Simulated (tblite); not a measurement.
## P2: frequency calculation

- system: P2 (diphosphorus)
- method: GFN2-xTB harmonic vibrations, gas phase (tblite 0.8.0)

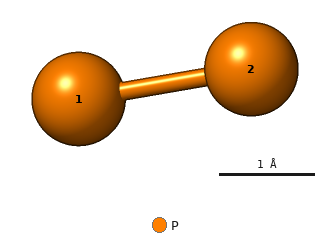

*The input geometry (ball-and-stick view, seen at a tilt; atoms are numbered from 1 in the order of the input).*

## Input file
```
{"job": {"kind": "ir", "xc": "GFN2-xTB", "basis": "xTB"}, "charge": 0, "multiplicity": 1}
P      0.963229    -0.006212    -0.005169
P     -0.957715     0.008748    -0.023129
```

The first line tells a small driver script what to run in tblite; the rest is the geometry in Å.

Command:
```bash
OMP_NUM_THREADS=1 python <driver script> task.json out
```

## Log
```
mode    cm-1     km/mol
  1     909.1      0.00
ZPE 5.437  H(298)-E 14.251  G(298)-E -50.726 kJ/mol  S 217.93 J/(mol K)
```

## Results in brief

- outcome: converged
- total energy: −136.2236 eV
- zero-point energy: 1.3000 kcal/mol
- hardware: 1 CPU thread, shared host
- peak memory: 0.19 GiB

Cost: the GFN2-xTB harmonic vibrations run behind this (2 atoms in its input) took 0.04 s (wall time) on one thread of Arm Neoverse V2. The machine was shared, so the time is rough.
